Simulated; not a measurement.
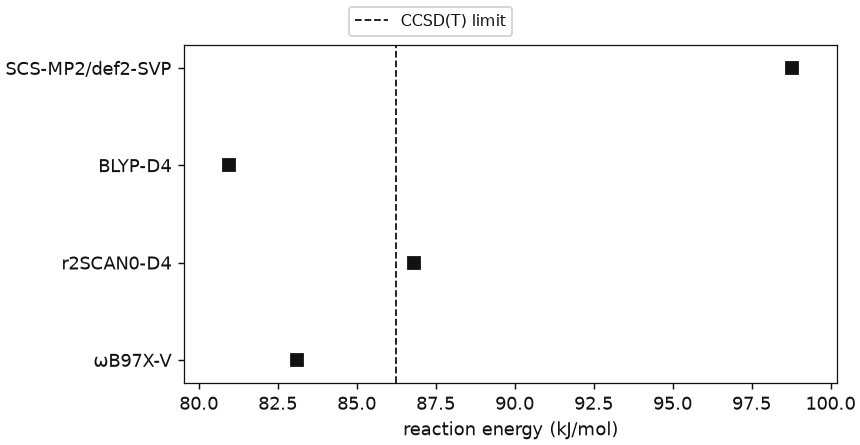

Electronic reaction energy of C₃H₉LiOSi ([Li][O][Si](C)(C)C) + NH₃ (N) → C₃H₁₁NSi (C[Si](C)(C)N) + LiHO ([Li][OH]) (SMILES in brackets) at several levels (functionals in def2-TZVPP unless a basis is named), isolated molecules at PBE0-D4 triple-zeta geometries, minima by their frequencies, no zero-point or thermal terms. The line is frozen-core CCSD(T) at the basis limit (MP2 extrapolated from triple and quadruple zeta, plus CCSD(T) less MP2 in a smaller set). The distance of SCS-MP2/def2-SVP to the limit includes basis error. The limit lies 4.1 kJ/mol from CCSD(T)/def2-TZVPP, so the line itself is uncertain by a part of that.

What range do the values span, the line included?

Answer. From 81.0 kJ/mol (BLYP-D4) to 98.8 kJ/mol (SCS-MP2/def2-SVP).

Give the values.

Answer.
```
           level  kJ/mol  less CCSD(T) limit
SCS-MP2/def2-SVP    98.8                12.5
         BLYP-D4    81.0                −5.3
      r2SCAN0-D4    86.8                 0.6
         ωB97X-V    83.1                −3.1
   CCSD(T) limit    86.3                 0.0
```

Note: outer-core shells are correlated without core-valence functions, which makes the correlated values less sure.
